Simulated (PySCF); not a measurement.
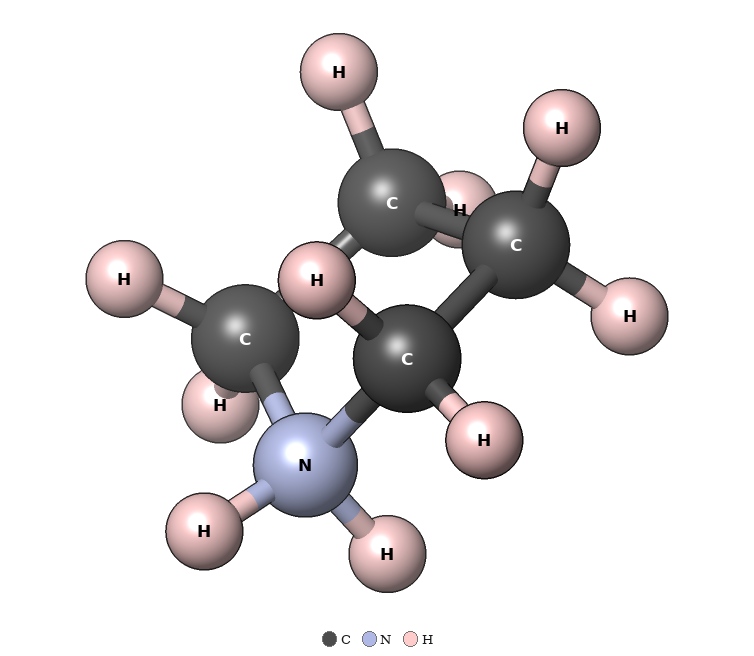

The species has charge +1 and is a spin singlet. Computed geometry: GFN2-xTB optimisation. No frequency run is at hand to confirm it as a minimum. Level of theory: PBE0/def2-SVPD, gas phase (PySCF 2.14.0). Excitations: vertical, linear response.

Question: Estimate the lowest vertical singlet excitation.

Answer: 8.41 eV.

Question: Estimate the mean static polarisability.

Answer: 48.2 bohr³.

Question: Give the LUMO energy (Kohn–Sham orbital) at this level.

Answer: −4.56 eV.

Question: Estimate the brightest of the 8 lowest singlets.

Answer: 9.32 eV.

Cost: the TDDFT PBE0/def2-SVPD run behind this (15 atoms in its input) took 16 s (wall time) on one thread (processor not recorded).
